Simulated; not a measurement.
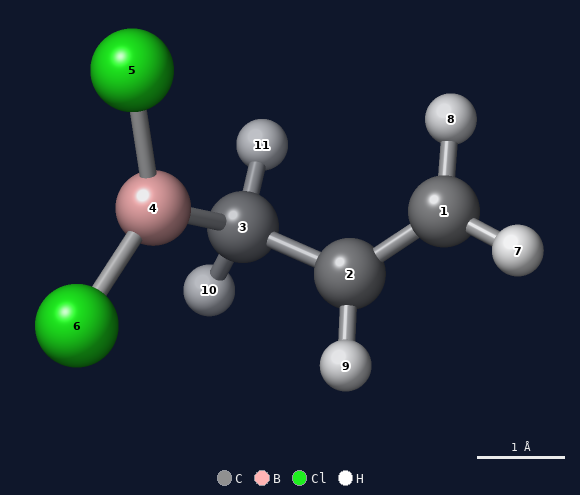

C$_{3}$H$_{5}$BCl$_{2}$, before the relaxation. A ball-and-stick model, seen face on.

The start comes from PBE-D4/def2-SVP.

The calculation used an electronic-structure code, RKS PBE0-D4/def2-TZVP.

The input:
```yaml
crystal:
  periodic: [false, false, false]
  atoms:
    - {symbol: C, position_ang: [-1.219751, -1.056140, 0.819697]}
    - {symbol: C, position_ang: [-0.680651, -0.505685, -0.283172]}
    - {symbol: C, position_ang: [0.792037, -0.216387, -0.478671]}
    - {symbol: B, position_ang: [0.944084, 1.324400, -0.190364]}
    - {symbol: Cl, position_ang: [1.500887, 1.907098, 1.377139]}
    - {symbol: Cl, position_ang: [0.470658, 2.518614, -1.402151]}
    - {symbol: H, position_ang: [-2.306095, -1.211020, 0.907552]}
    - {symbol: H, position_ang: [-0.594728, -1.378130, 1.669620]}
    - {symbol: H, position_ang: [-1.345271, -0.178160, -1.103007]}
    - {symbol: H, position_ang: [1.097630, -0.449056, -1.520238]}
    - {symbol: H, position_ang: [1.406501, -0.812434, 0.224194]}
basis:
  gaussian: {orbitals: def2-TZVP}
hamiltonian: {xc: pbe0, dispersion: d4}
relax: {f_tol: 0.005, max_steps: 150}
```

**Predict the outcome.**

Cl5 moves most after the best rigid fit: 0.14 Å. By element the largest moves are Cl 0.14 Å, H 0.11 Å, C 0.06 Å, B 0.03 Å. Among the contacts that change: C1–C2 1.345 → 1.326 Å, C2–H9 1.105 → 1.087 Å, C1–H8 1.103 → 1.085 Å, C1–H7 1.101 → 1.083 Å. Among the angles between lasting bonds that change: C2–C3–B4 104.9° → 107.4°. The energy falls by 4.76 kJ/mol in 8 accepted moves (10 points after the start). The largest force component goes from 0.59 to 0.0029 eV/Å. The line search rejected the trial steps at points 2, 9 of the run, counted from 0.

The structure at the end:

```xyz
11

C    -1.2255   -1.1023    0.7894
C    -0.6990   -0.4840   -0.2587
C     0.7644   -0.1899   -0.4298
B     0.9627    1.3448   -0.2032
Cl    1.6019    1.9654    1.2986
Cl    0.4831    2.4930   -1.4344
H    -2.2933   -1.2690    0.8654
H    -0.6081   -1.4682    1.6036
H    -1.3518   -0.1233   -1.0497
H     1.0782   -0.4549   -1.4451
H     1.3527   -0.7683    0.2845
```

The end point in the same view:

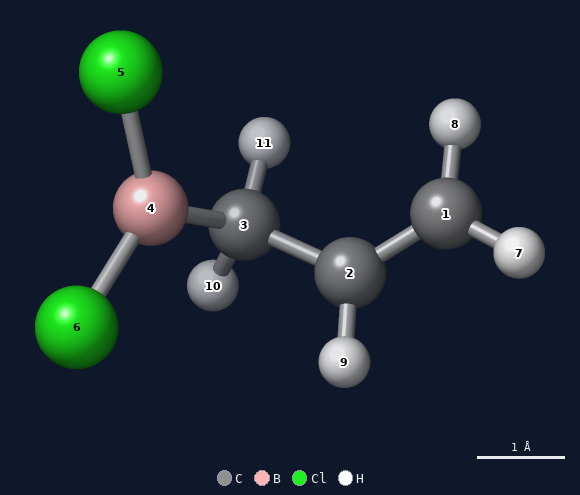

Time and hardware: a run of the PBE0-D4/def2-TZVP relaxation behind this (11 atoms in its input) took 47 s of wall time on 4 threads of Arm Neoverse V2. Launch command: `dft run in.yaml --threads 4 --pin off --events-out ev --progress --plain --max-ram 10444MiB`. The host was shared, and the program was a development build.
